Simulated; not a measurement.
C2H8AlBClF2N

```xyz
16

Al   -0.8150   -0.3800   -0.0971
C     0.1867   -1.4568    1.1954
C    -0.6834   -0.6646   -2.0274
Cl   -2.7213    0.3465    0.5988
B     1.3054    1.4019    0.9478
N     0.1645    1.5387    0.0721
F     2.4741    1.0739    0.4440
F     1.1774    1.6008    2.2378
H     1.2442   -1.5769    0.9349
H    -0.2375   -2.4666    1.2203
H     0.1295   -1.0738    2.2186
H     0.3562   -0.7474   -2.3632
H    -1.1625    0.1337   -2.6034
H    -1.1801   -1.5963   -2.3166
H    -0.6095    2.0903    0.4283
H     0.3712    1.7765   -0.8905
```

The reactant side of a reaction path; geometry: PBE0-D4/def2-TZVP.

Computed with RKS PBE0-D4/def2-TZVPP.

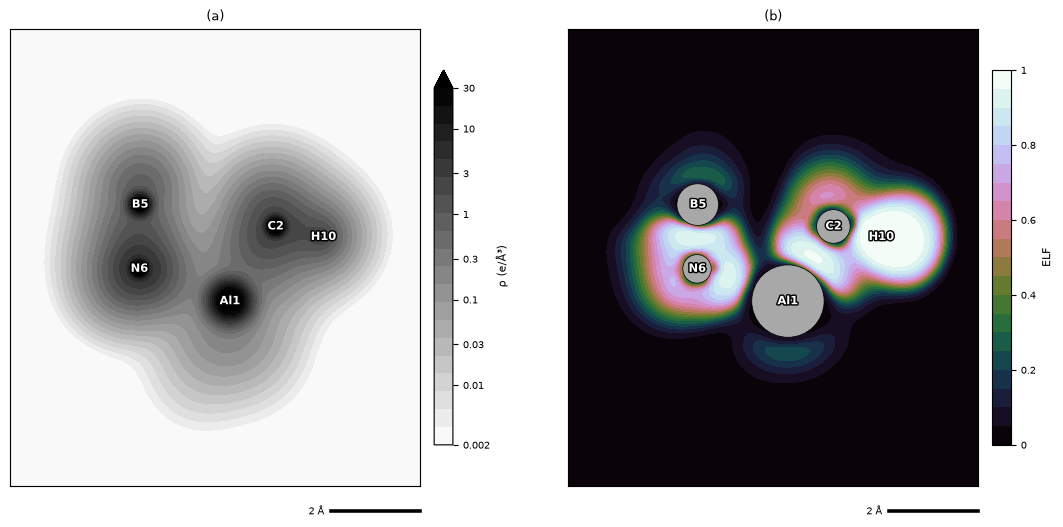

Figure 1. (a) electron density; (b) electron localisation function on the plane of atoms Al1, C2 and H10. Grey discs cover the atomic cores in the ELF map.

What do the fields say about this system?

Answer. Atoms in the plane: Al, C, B, N and H.
B–N (1.44 Å): ρ at the midpoint is about 1.8 e/Å³; the ELF peaks at about 0.95 between the atoms (a shared but strongly polarised pair).
C–Al (1.96 Å): ρ is about 0.72 e/Å³ halfway; the ELF peaks at about 0.95 between the atoms (a polar covalent bond).
Al–N (2.16 Å): ρ is about 0.38 e/Å³ halfway; the ELF peaks at about 0.90 in the valence shell of N, 0.7 Å from its nucleus, and is about 0.70 at the midpoint.
C–H (1.10 Å): the density is about 1.9 e/Å³ at the midpoint; the ELF climbs to about 1 towards the hydrogen, as it does in any bond to H: a covalent bond by its length.

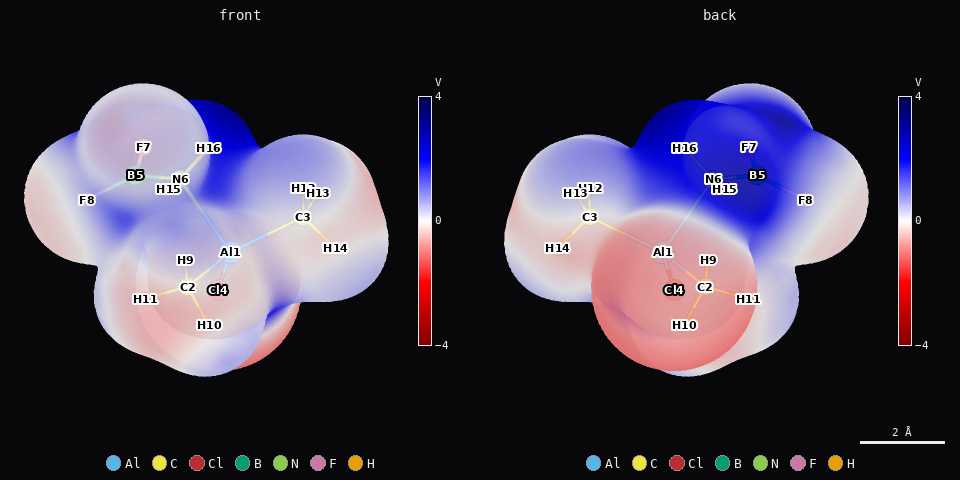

Figure 2. The molecular electrostatic potential painted on the density surface at 0.002 e/bohr³, seen from the front and from behind; red is negative and blue positive.

Which sites attract a positive test charge, and which a negative one?

Answer. A positive charge is drawn to the negative regions and a negative charge to the positive ones. The most negative region (about −1.0 V) lies over Cl4, the most positive (about +3.0 V) over H16.

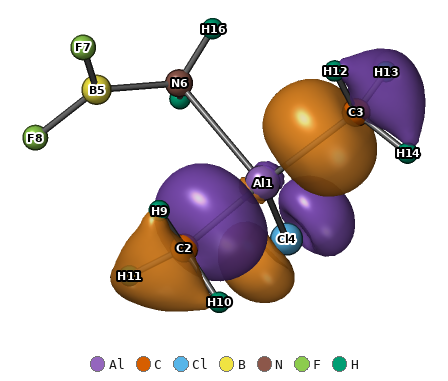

Figure 3. The HOMO at ±0.15 Å⁻³ᐟ² (orange and purple are the two phases), seen at a tilt.

What is the character of this orbital?

Answer. By Hirshfeld shares it lies mainly on C3 (about 25 %), C2 (about 25 %), Al1 (about 15 %) and Cl4 (about 15 %). Its energy is −7.51 eV.

The PBE0-D4/def2-TZVPP run behind this (16 atoms in its input) took 9 s of wall time on one NVIDIA H100 GPU, with 4 threads of AMD EPYC 7R13. The command was `dft run in.yaml --threads 4 --pin off --events-out ev --progress --plain --max-ram 66560MiB --backend cuda --devices 0, --max-vram 37GiB`. The host and GPU were shared, and the program was a development build.
